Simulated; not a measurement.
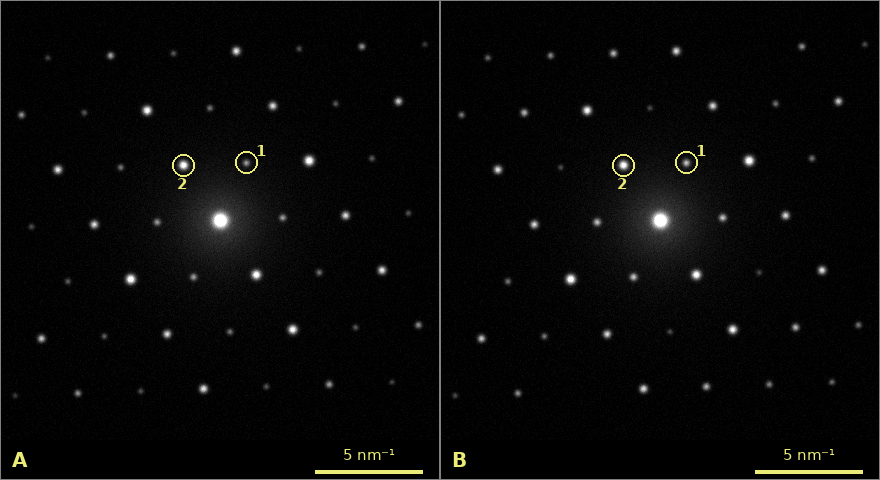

Kinematic electron diffraction patterns (200 kV, B = 0.5 Å², same scale) along [111] of the run's own cell, for the start and the end of one relaxation of ZnPb2 with DFT, PAW plane waves, pbe. k mesh 8×8×8. The start is a generated model structure, and the relaxation ends in the nearest stationary point of its symmetry, not necessarily the ground state. Spot 1 is -1 1 0 and spot 2 is -1 0 1 in both.

Start structure:

```
CELL_PARAMETERS angstrom
3.97528 0.00000 0.00000
-1.98764 3.44269 0.00000
0.00000 -2.29513 6.33137
ATOMIC_POSITIONS crystal
Zn 0.00000 0.00000 0.00000
Pb 0.25000 0.50000 0.75000
Pb 0.75000 0.50000 0.25000
```

Q: Which pattern belongs to the start structure, and which to the relaxed one?

A: A is the start: its cell gives d(1) = 3.387 Å, d(2) = 3.237 Å and an angle of 58.4°. The spot positions hardly differ, so the intensities decide: those computed from the start structure match A, and B is the relaxed structure.

Q: Name reflections whose intensity changes strongly on relaxation.

A: 2 1 -3 goes from 1.3 to 14 % of the strongest spot; 0 1 -1 goes from 7.6 to 17 % of the strongest spot.

Q: Summarise the relaxation behind the change.

A: The cell was held fixed; with the mean shift removed, the atoms moved by up to 0.34 Å relative to the cell; the space group stayed R-3m (No. 166); the free energy fell by 70 meV an atom.

Cost: the run behind this (3 atoms in its input) needed 24 s on 2 threads of AMD EPYC 7B13 (Zen 3), with a peak memory of 0.52 GiB. Command: `dft run input.yaml --threads 2 --pin off --max-ram 2560MiB --backend cpu --events-out ev --progress --plain --runs-dir out`. The host was shared, and the program was a development build.
